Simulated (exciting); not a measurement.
# A series of single points on K$_{2}$Li

System: K$_{2}$Li (Fm-3m, 3 atoms in the cell).
Method: Kohn-Sham DFT of a periodic cell, PBE, all-electron LAPW+lo, shipped species files, no spin polarisation (exciting sodium).

The 7 runs differ only in the geometry, by an even scaling of the cell at fixed fractional positions. The structure was built on a prototype by a generator; it need not be a known phase.

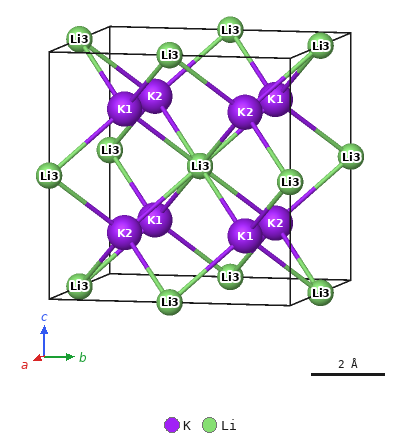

Figure 1. The structure of run 4 (ball-and-stick view of the cell 4 times as large as that of the calculation, set on its symmetry axes, seen slightly off an axis; atoms are numbered from 1 in the order of the input). An atom can appear more than once, as a periodic image.

### Input of run 4
```
<input>
  <title>K2Li</title>
  <structure speciespath="./" tshift="false">
    <crystal scale="1">
      <basevect>0.000000000000 6.481242576844 6.481242576844</basevect>
      <basevect>6.481242576844 0.000000000000 6.481242576844</basevect>
      <basevect>6.481242576844 6.481242576844 0.000000000000</basevect>
    </crystal>
    <species speciesfile="K.xml" rmt="2.2">
      <atom coord="0.250000000000 0.250000000000 0.250000000000"/>
      <atom coord="0.750000000000 0.750000000000 0.750000000000"/>
    </species>
    <species speciesfile="Li.xml" rmt="1.7">
      <atom coord="0.500000000000 0.500000000000 0.500000000000"/>
    </species>
  </structure>
  <groundstate do="fromscratch" ngridk="7 7 7" rgkmax="7" gmaxvr="14" lmaxapw="10" lmaxmat="10" lmaxvr="8" xctype="GGA_PBE" stype="Fermi Dirac" swidth="0.00183747" nempty="12" ValenceRelativity="zora" epsengy="1e-05" epspot="1e-05" maxscl="60" tforce="true" outputlevel="normal"/>
</input>
```

Command:
```bash
OMP_NUM_THREADS=1 exciting_smp
```

Run 6 has the same physical settings and fractional positions; its lattice vectors (Å) are:
```
   0.000000    3.474859    3.474859
   3.474859    0.000000    3.474859
   3.474859    3.474859    0.000000
```

### Results, with one run withheld

| run | volume per atom (Å³) | free energy per atom, from the lowest run given (meV) |
| --- | --- | --- |
| 1 | 25.282 | 285.59 |
| 2 | 25.820 | 231.56 |
| 3 | 26.358 | 180.30 |
| 4 | 26.896 | 131.65 |
| 5 | 27.434 | 85.45 |
| 6 | 27.972 | ? |
| 7 | 28.510 | 0.00 |

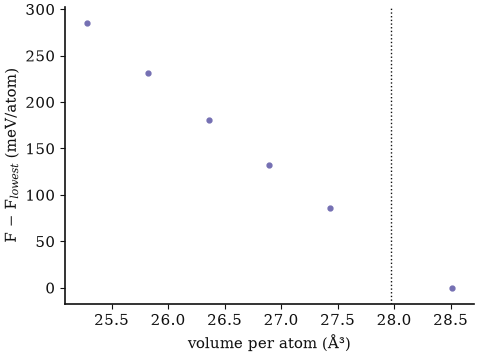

Figure 2. Free energy per atom of the runs given; the dotted line marks run 6.

What should run 6 give?

A cubic polynomial in V^(−2/3) (the Birch–Murnaghan form), fitted to the 6 runs given, misses them by at most 0.01 meV per atom. With x = V^(−2/3) − 0.11199 Å⁻², it reads F = 150.62 + 32145 x + 1.9855e+05 x² − 2.0643e+06 x³ (meV per atom). At run 6 it gives 41.61 meV per atom, and the run itself gives 41.59. The fit has no minimum inside this range.

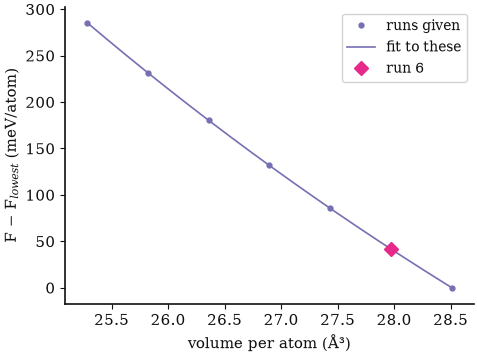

Figure 3. The fit and the withheld run.

### Some lines of the output (run 6)
```
[...]
 Absolute change in total energy   (target) :  0.161114E-04  ( 0.100000E-04)
 Total energy                               :     -1211.67445577
 Fermi energy                               :         0.14944469
 DOS at Fermi energy (states/Ha/cell)       :        78.32750671
 Absolute change in total energy   (target) :  0.121130E-04  ( 0.100000E-04)
 Total energy                               :     -1211.67445028
 Fermi energy                               :         0.14944468
 DOS at Fermi energy (states/Ha/cell)       :        78.32745740
 Absolute change in total energy   (target) :  0.548879E-05  ( 0.100000E-04)
 Total energy                               :     -1211.67445076
 DOS at Fermi energy (states/Ha/cell)       :        78.32744342
 Absolute change in total energy   (target) :  0.474886E-06  ( 0.100000E-04)
 Total energy                               :     -1211.67445165
 DOS at Fermi energy (states/Ha/cell)       :        78.32743952
```

Wall times with 3 atoms in the input: PBE equation of state (6 runs), 2.9 to 3.9 min each; PBE single point, 3.6 min. They ran on one thread of Arm Neoverse V1. Each time covers all that its run computed. The hosts were shared with other jobs.
